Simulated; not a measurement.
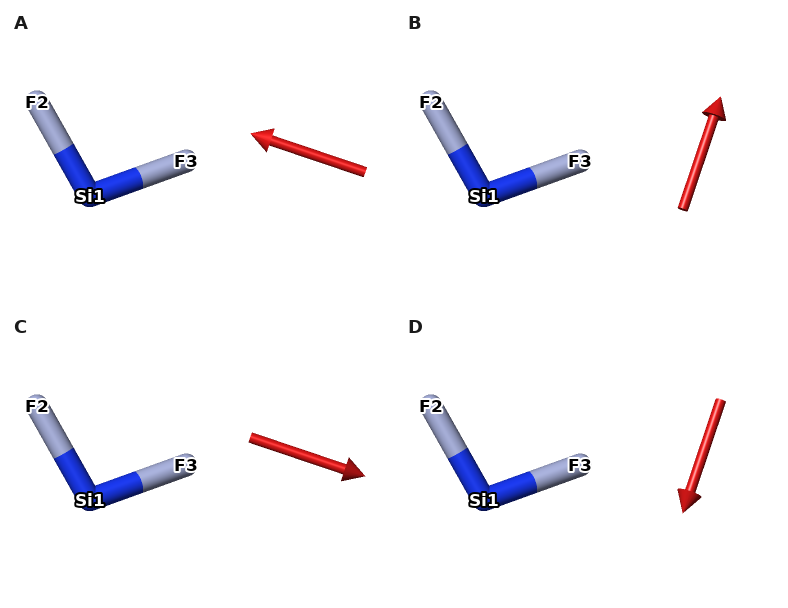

The same molecule four times, each with an arrow. The geometry was computed by an optimisation with PBE0-D4/def2-TZVP. Properties computed with RKS PBE0-D4/def2-TZVP.

### Which arrow points along the dipole moment, from the negative to the positive end?

D. The dipole moment is 1.09 D; it points from the side of F2, F3 to the side of Si1 (the outermost atoms at the two ends).

Run time: the PBE0-D4/def2-TZVP vibrational analysis behind this (3 atoms in its input) took 1.9 s of wall time on 4 threads of Arm Neoverse V2. The host was shared, and the program was a development build.
